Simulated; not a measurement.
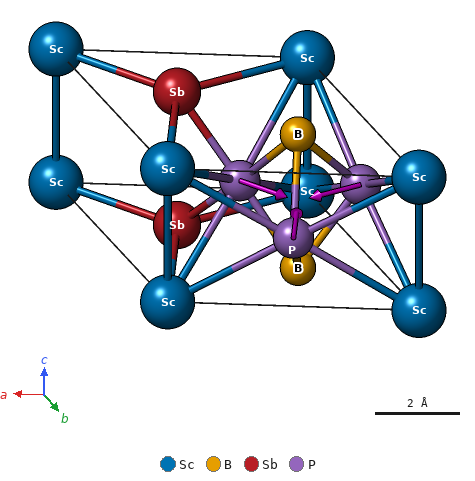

This is a relaxation of crystalline ScBSbP3 (a generated structure, set up in P-6m2) (coarse preliminary run). The starting structure is drawn; purple arrows show the displacements (the part carried along by the change of the cell is left out), magnified 5 times.

Style: ball-and-stick. Shown: the cell of the calculation, from a free direction.

Theory: DFT PBE, scalar-relativistic, plane waves, PAW.

The input:
```yaml
crystal:
  lattice:
    - [6.05090638, 0.0, 0.0]
    - [-3.02545319, 5.24023864, 0.0]
    - [0.0, 0.0, 3.77373843]
  atoms:
    - { symbol: Sc, position: [0.0, 0.0, 0.0] }
    - { symbol: B, position: [0.33333333, 0.66666667, 0.0] }
    - { symbol: Sb, position: [0.66666667, 0.33333333, 0.0] }
    - { symbol: P, position: [0.012965, 0.5064825, 0.5] }
    - { symbol: P, position: [0.4935175, 0.5064825, 0.5] }
    - { symbol: P, position: [0.4935175, 0.987035, 0.5] }
basis:
  ecutwfc: 420
kpoints:
  mp_grid: { grid: [3, 3, 4] }
hamiltonian:
  xc: pbe
scf:
  occupations: { method: gaussian, width: 0.1 }
  lower_state_search: "off"
output:
  forces: true
  stress: true
  eigenvalues: true
relax:
  adjacent_minimum: "off"
  f_tol: 0.04
  max_steps: 70
  cell: { stress_tol: 0.4 }
```

Run as
```bash
dft run input.yaml --threads 1 --pin off --max-ram 2560MiB --backend cpu --events-out ev --progress --plain --runs-dir out
```

### Atoms of which element are displaced furthest, and by how much?

Phosphorus: up to 0.28 Å, against 0.00 Å for scandium.

### What happened in the run?

The largest moves relative to the cell, 0.28 Å, are those of P4, P5 and P6. P5 goes along [−1 1 0]. Sc and B and Sb stay in place. Cell: a = b 6.051 → 6.080 Å (+0.5 %), c 3.774 → 3.396 Å (−10.0 %). Volume −9.1 %. Among the contacts that change: P4–P5 2.908 → 2.438 Å, Sc1–Sc1 3.774 → 3.396 Å, B2–P4 2.526 → 2.206 Å, Sb3–P4 2.618 → 2.703 Å. Bond angles that change, for instance: Sb3–P5–Sb3 92.2° → 77.8°. The space group stays P-6m2 (No. 187). After 7 accepted moves (8 points after the start) the energy has fallen by 219 meV per atom. Largest force component: 2.2 eV/Å at the start, 0.014 eV/Å at the end. Pressure: −5.77 GPa at the start and −0.07 GPa at the end. At 1 point the geometry stayed and the basis and grid were re-selected for the new cell (energy shift of 0.3 meV per atom at most each time).

Limits of the set-up: the k-point mesh may be coarse for a cell with partly filled bands.

Time and hardware: the PBE cell relaxation behind this (6 atoms in its input) needed 84 s of wall time on one thread of Intel Xeon at 2.5 GHz (Skylake/Cascade Lake), with a peak memory of 0.41 GiB. The host was shared with other jobs. The program was a development build.
